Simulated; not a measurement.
# HfB2/SiC/Mg: conductance for both polarities, part 3 of 7

Wanted: the change of resistance of HfB2/SiC/Mg with the barrier's polarity. The lower electrode is HfB2 AlB2(0001), the upper one Mg hcp(0001); the barrier is SiC zinc blende(111) (whole bilayers). In the first transport cell, after relaxation, the nearest pair of electrode and barrier is Hf–C at 2.19 Å, along the normal, at the lower face and Mg–Si at 3.02 Å, at a slant, at the upper one. All share a net of side 3.15 Å, which strains the lower electrode by +0.0 %, the upper one by -1.2 % and the barrier by +1.7 %, against typed lattice constants near PBE's. The first steps treat the bulk electrodes alone.

PBE DFT, plane waves, PAW files (the session's first sound run).

So far. Step 4 (Relaxation, box 41.6 Å, polarity C face on the lower …): The largest force component on a free atom ends at 0.028 eV/Å. At one or more of this run's solves the program warned of density in the dipole ramp over its bound, where dipole, forces and levels can be off.

## 5. The open system: T(E), polarity C face on the lower electrode, gap between the electrodes 12.76 Å

This step: PBE DFT, plane waves, PAW files; ballistic transmission by layer matching between semi-infinite leads.

System of this step: HfB2/SiC/Mg. The cell holds 35 atoms: 6 Hf, 10 B, 4 C, 4 Si and 11 Mg. Its edges and angles: a = 3.150 Å, b = 3.150 Å, c = 70.161 Å, α = 90.0°, β = 90.0°, γ = 120.0°. Regions: left electrode, 16 atoms (6 Hf and 10 B); barrier, 8 atoms (4 C and 4 Si); right electrode, 11 atoms (11 Mg). Vacuum lies along c.

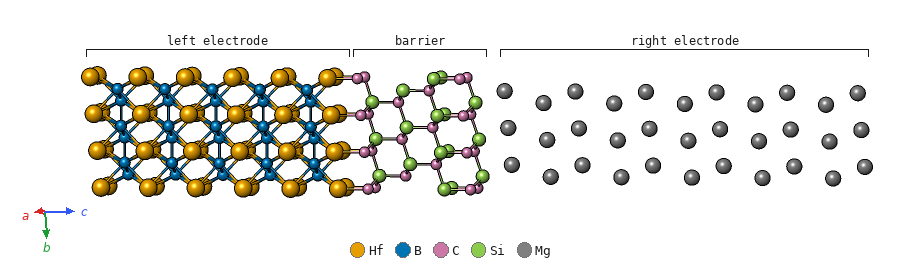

The cell of this step (hafnium orange, boron blue, carbon pink, silicon green, magnesium grey). 1×3×1 cells are drawn. Some periodic images of atoms are drawn too.

The relaxed core is set between ideal electrode layers (this cell holds 8 atomic planes between the electrodes; where that differs from the relaxed slab, whole periods were copied in or cut out without a new relaxation), which the solver continues as semi-infinite leads. A wide energy window on a coarse mesh (12×12) shows where the Fermi level lies against the barrier's bands; the projected density of states shows how far the metals' states reach in.

input.yaml

```yaml
crystal:
  lattice:
    - [3.15, 0.0, 0.0]
    - [-1.575, 2.7279800219, 0.0]
    - [0.0, 0.0, 70.1608252226]
  atoms:
    - { symbol: Hf, position: [0.0, 0.0, 0.0997707763] }
    - { symbol: B, position: [0.33333333, 0.66666667, 0.124608573] }
    - { symbol: B, position: [0.66666667, 0.33333333, 0.124608573] }
    - { symbol: Hf, position: [0.0, 0.0, 0.1494463697] }
    - { symbol: B, position: [0.33333333, 0.66666667, 0.1742841663] }
    - { symbol: B, position: [0.66666667, 0.33333333, 0.1742841663] }
    - { symbol: Hf, position: [0.0, 0.0, 0.199121963] }
    - { symbol: B, position: [0.33333333, 0.66666667, 0.2239597597] }
    - { symbol: B, position: [0.66666667, 0.33333333, 0.2239597597] }
    - { symbol: Hf, position: [0.0, 0.0, 0.2487975564] }
    - { symbol: B, position: [0.33333333, 0.66666667, 0.273635353] }
    - { symbol: B, position: [0.66666667, 0.33333333, 0.273635353] }
    - { symbol: Hf, position: [0.0, 0.0, 0.2984731497] }
    - { symbol: B, position: [0.33333333, 0.66666667, 0.3233109464] }
    - { symbol: B, position: [0.66666667, 0.33333333, 0.3233109464] }
    - { symbol: Hf, position: [0.0, 0.0, 0.3483573185] }
    - { symbol: C, position: [0.0, 0.0, 0.3796418424] }
    - { symbol: Si, position: [0.33333333, 0.66666667, 0.3877789225] }
    - { symbol: C, position: [0.33333333, 0.66666667, 0.4152338491] }
    - { symbol: Si, position: [0.66666667, 0.33333333, 0.4238054267] }
    - { symbol: C, position: [0.66666667, 0.33333333, 0.4511183128] }
    - { symbol: Si, position: [0.0, 0.0, 0.4596877441] }
    - { symbol: C, position: [0.0, 0.0, 0.4869850895] }
    - { symbol: Si, position: [0.33333333, 0.66666667, 0.4959515044] }
    - { symbol: Mg, position: [0.66666667, 0.33333333, 0.5302532145] }
    - { symbol: Mg, position: [0.33333333, 0.66666667, 0.5673148629] }
    - { symbol: Mg, position: [0.66666667, 0.33333333, 0.6043053474] }
    - { symbol: Mg, position: [0.33333333, 0.66666667, 0.641295832] }
    - { symbol: Mg, position: [0.66666667, 0.33333333, 0.6782863165] }
    - { symbol: Mg, position: [0.33333333, 0.66666667, 0.715276801] }
    - { symbol: Mg, position: [0.66666667, 0.33333333, 0.7522672856] }
    - { symbol: Mg, position: [0.33333333, 0.66666667, 0.7892577701] }
    - { symbol: Mg, position: [0.66666667, 0.33333333, 0.8262482546] }
    - { symbol: Mg, position: [0.33333333, 0.66666667, 0.8632387391] }
    - { symbol: Mg, position: [0.66666667, 0.33333333, 0.9002292237] }
kpoints:
  mp_grid: { grid: [12, 12, 1] }
scf:
  occupations: { method: fermi_dirac, width: 0.1 }
  max_iter: 150
hamiltonian:
  xc: pbe
output:
  transmission:
    kmesh: [12, 12]
    e_range: [-2, 3]
    de: 0.1
    leads: [[6, 9], [29, 31]]
  dos: { projected: true, e_range: [-6, 5], de: 0.05 }
  write_potential: true
  write_density: true
  volumetric_format: npy
  elf: true
```

Run with:

```bash
dft run input.yaml --threads 4 --pin off --max-ram 10240MiB --backend cpu --events-out ev --progress --plain --runs-dir out
```

Numbers of over 12 decimals in the logs are rounded to 6 here.

Log:

```text
[...]
Crystal: 35 atoms, lattice volume = 602.902 Å³
Basis set: ecut = 420 eV, 11671 PW (Γ)
Bands: 199, of which v1, the nominal top of the filled ones, is band 164 counted from 1 (163 counted from 0)
Symmetry: 6 space group operations
[...]
k-points: 19 of 144 (time reversal used)
[...]
SCF iter   1: F=—  HF=-120611.143826 eV  |F-HF|=—  |Δ(HF+E_count)|=         —  Δρ=1.08e-2  dr2=2.94e2  ethr=1.77e-3  ⟨swp⟩=10.6  Hψ=20117  notcnv=0  defer=101
[...]
SCF iter  10: F=-120610.172738 eV  HF=-120610.172738 eV  |F-HF|=2.23e-9  |Δ(HF+E_count)|=   3.70e-8  Δρ=1.15e-6  dr2=1.55e-8  ethr=3.05e-11  ⟨swp⟩=19.5  Hψ=17500  notcnv=0
SCF 1 converged in 10 iterations: F = -120610.172738 eV  dr2 = 1.55e-8
[...]
transmission: 124 of 1235 steps passed
transmission: 248 of 1235 steps passed
[...]
transmission: 1235 of 1235 steps passed
WARN: The output density's exchange-correlation potential varies sharply where the density is thin. Do not read a vacuum level from v_tot or v_xc, or from such a field of the output density. On a cell that repeats whose density bears no net charge and no dipole along the vacuum's axis use v_es (v_loc + v_h of the components); under efield.dipole_correction with no amplitude use v_es + v_field, which holds any externa [...]
SCF converged after 10 iterations
Free energy (F): -120610.172738 eV
[...]
Internal energy: -120609.859109 eV  (E = F + TS)
E sigma→0 (E₀):  -120610.015923 eV
Entropy (-TS):   -0.313630 eV (-8.961 meV/atom)
Fermi energy:    8.933946 eV
[...]
--- Band table (eV; the first three rows and the last of 19) ---
  k-point 0: bands = [... 160 lower, 8.0695, 8.5247, 8.6351, 9.3068, 9.3914, 9.3914, 9.4082, 9.8061, ... 31 higher]
  k-point 1: bands = [... 160 lower, 7.9929, 8.5143, 8.6309, 9.0204, 9.3681, 9.4892, 9.5191, 9.8294, ... 31 higher]
  k-point 2: bands = [... 160 lower, 8.0129, 8.1363, 8.2842, 8.3860, 8.7624, 8.9488, 9.4356, 9.8441, ... 31 higher]
  k-point 18: bands = [... 160 lower, 8.7898, 8.8979, 8.9385, 9.0250, 9.0948, 9.1065, 9.1066, 9.2172, ... 31 higher]
--- Transmission ---
  basis      : 73 plane waves across, 65 finite elements along
  points     : 19, standing for a mesh of 12 x 12
  energies   : 51 from -2.000000 to 3.000000 eV about the Fermi level, 0.100000 eV apart; the leads are filled to 0.000000 eV, and channels, transmission and decay are at 0.000000 eV
  crystal 0  : B2Hf1, at the sites [6, 9], period 3.4853 Å, over 17.43 Å; its Hamiltonian steps by up to 139.8 meV: too much for a lead, lay more layers or, if its atoms are ordered, name the step of that order
    offset         : up to 0.0000 Å between an atom of the period and one for which it stands
    channels       : 3.402778e-1 a spin
    conductance    : none, the energies end too early or step too widely for 300 K: set another output.transmission.e_range or a lower de, or, where they end at an eighth of basis.ecutwfc, a higher one
    slowest decay  : 0.0989 /Å at (0.2500, 0.1667)
  crystal 1  : Mg2, at the sites [29, 31], period 5.1906 Å, over 28.55 Å; its Hamiltonian steps by up to 20.7 meV
[...]
channels       : 7.569444e-1 a spin
[...]
slowest decay  : 0.0155 /Å at (0.4167, 0.1667)
  junction   : crystal 0 to crystal 1, 15.54 to 48.19 Å
    transmission   : 5.346186e-5 a spin
[...]
```

Wall time 3.5 min (4 threads of Arm Neoverse V1, shared host); peak memory 4 GiB; 14 min of CPU time.

In the SCF lines HF is the Harris–Foulkes energy and dr2 the Hartree energy of the density residual, in eV; the loop may stop once dr2 is under the threshold and the program's other checks hold. Hψ counts applications of the Hamiltonian.

This step gave:

* free energy: -120610.1727 eV
* Fermi energy: 8.934 eV
* level to which the leads are filled: 0 eV from the Fermi level
* transmission at the Fermi level (a spin, zone mean): 5.35e-5
* channels of the lower lead: 0.3403
* channels of the upper lead: 0.7569
* potential step in the lower lead: 139.8 meV
* potential step in the upper lead: 20.7 meV

One spin. Transmission, zone mean against energy, zero at the Fermi level:

| energy (eV) | transmission, zone mean |
| --- | --- |
| -2.0000 | 0.0471 |
| -1.8000 | 0.0775 |
| -1.7000 | 0.155 |
| -1.5000 | 0.0467 |
| -1.3000 | 0.0447 |
| -1.0000 | 0.00994 |
| -0.8000 | 0.00346 |
| -0.5000 | 5.1e-4 |
| -0.3000 | 3.4e-4 |
| 0.0000 | 5.3e-5 |
| 0.2000 | 1.2e-4 |
| 0.5000 | 3.8e-4 |
| 0.7000 | 0.00848 |
| 1.0000 | 0.00435 |
| 1.2000 | 0.00163 |
| 1.5000 | 0.00589 |
| 1.7000 | 0.00783 |
| 2.0000 | 0.0201 |
| 2.2000 | 0.0375 |
| 2.5000 | 0.0939 |
| 2.7000 | 0.102 |
| 3.0000 | 0.246 |

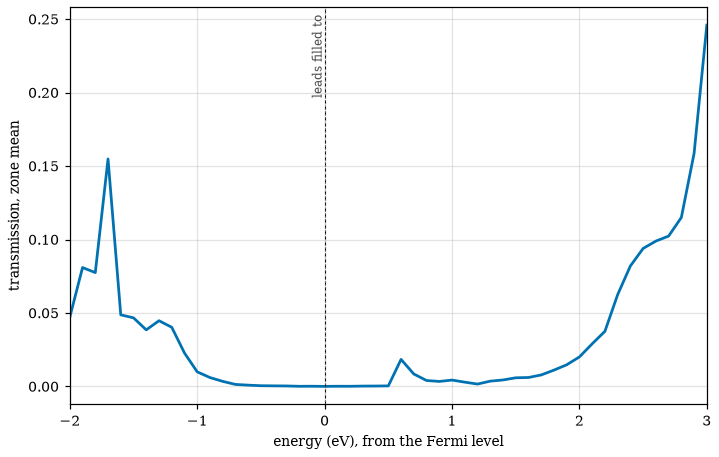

Transmission, zone mean against energy.

One spin. The open channels, zone mean by energy, zero at the Fermi level:

| energy (eV) | lower lead | upper lead |
| --- | --- | --- |
| -2.000 | 0.938 | 0.882 |
| -1.500 | 0.521 | 1 |
| -1.000 | 0.632 | 1.01 |
| -0.500 | 0.215 | 0.743 |
| 0.000 | 0.340 | 0.757 |
| 0.500 | 0.688 | 0.896 |
| 1.000 | 1.03 | 1.35 |
| 1.500 | 1.41 | 1.23 |
| 2.000 | 1.60 | 1.30 |
| 2.500 | 1.70 | 1.55 |
| 3.000 | 2.01 | 1.53 |

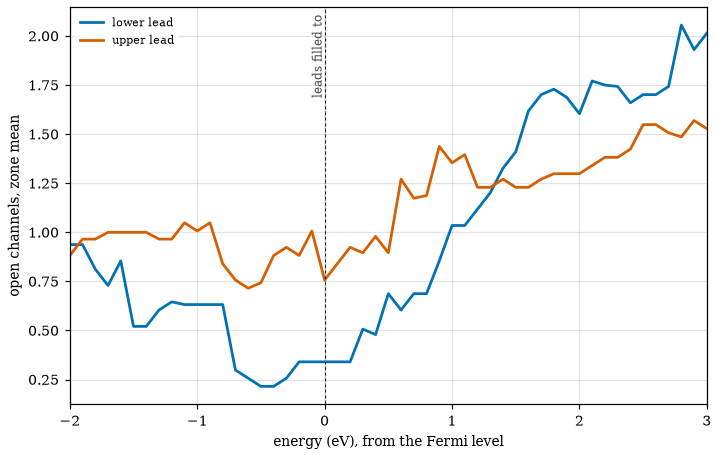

Open channels, zone mean against energy.

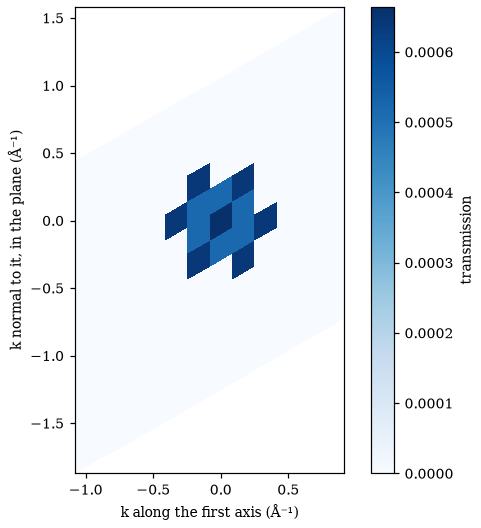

Transmission over k1 and k2. At 0.0000 eV from the Fermi level.

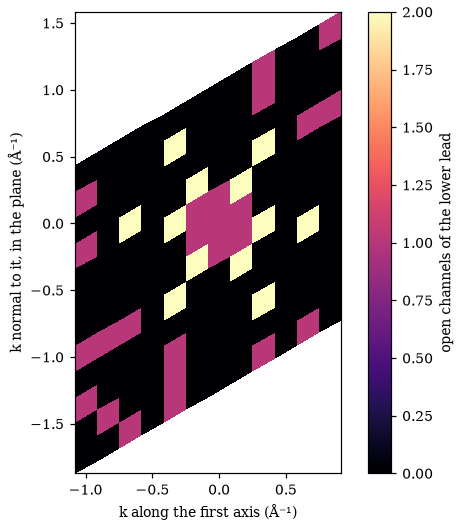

Open channels of the lower lead over k1 and k2. At 0.0000 eV from the Fermi level.

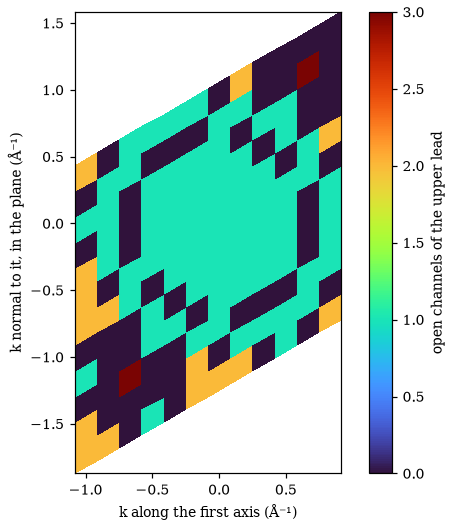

Open channels of the upper lead over k1 and k2. At 0.0000 eV from the Fermi level.

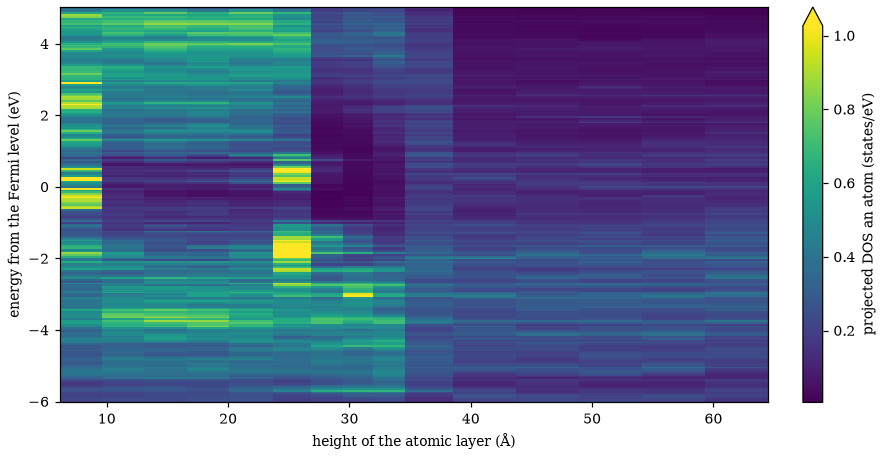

Projected DOS an atom over height of the atomic layer and energy from the Fermi level. Layers: Hf B2 Hf B2 Hf B2 Hf B2 Hf B2 Hf C Si C Si C Si C Si Mg Mg Mg Mg Mg Mg Mg Mg Mg Mg Mg; projections on atoms miss part of the total, and the computed bands can run out at the top of the range; a column is the mean of 2 neighbouring layers, the last of those left over.

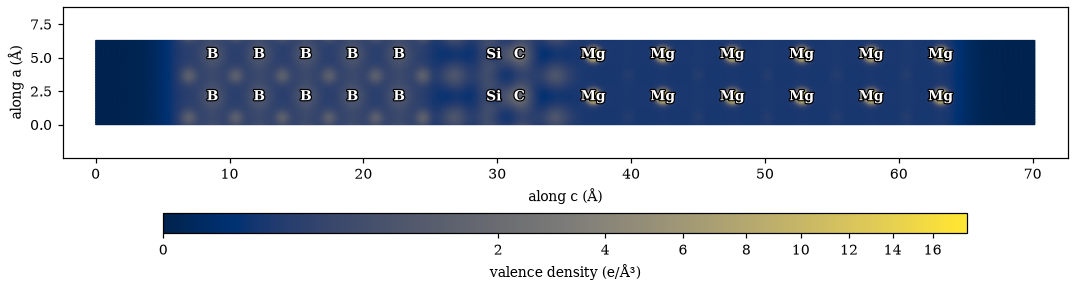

Valence density in the ca plane at fractional y = 0.333, with atoms of B and Si and C and Mg within 0.2 Å of it. It is the smooth field of the valence electrons, not physical close to the nuclei. The colour scale is stretched toward low values.

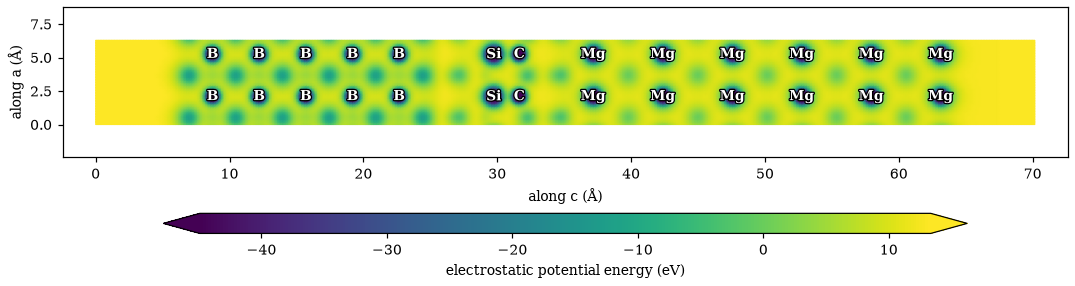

Electrostatic potential energy in the ca plane at fractional y = 0.333, with atoms of B and Si and C and Mg within 0.2 Å of it. With pseudopotentials it is smooth inside the atoms' cores, unlike the true potential.

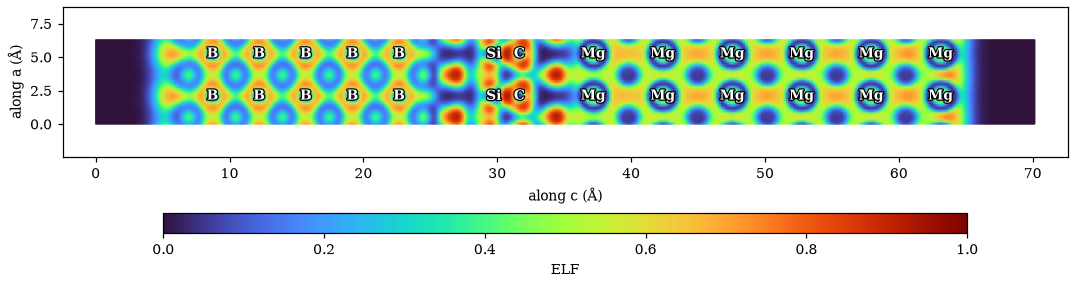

ELF in the ca plane at fractional y = 0.333, with atoms of B and Si and C and Mg within 0.2 Å of it. It is the smooth field of the valence electrons, not physical close to the nuclei.

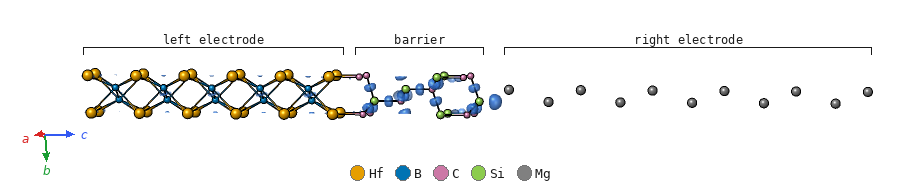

Surface of ELF = 0.85.

At the Fermi level the transmission is 5.3e-5, as a zone mean for one spin on this coarse mesh. At the Fermi level the layers of this cell's barrier hold from 0.0075 to 0.25 states an eV and atom. In the worse lead the potential repeats within 140 meV, which the program flags as too much for a lead, so G carries that doubt.

(Continued in part 4 of 7.)

[Logs are printed without paths, hosts, clocks, repeated set-up lines and the standing remarks that a program may print on its own settings, such as how far it seeks lower states.]

[Hosts, paths, dates, database ids (printed as entryN), source tags and the programs' standing remarks are cut or masked in the printed files.]
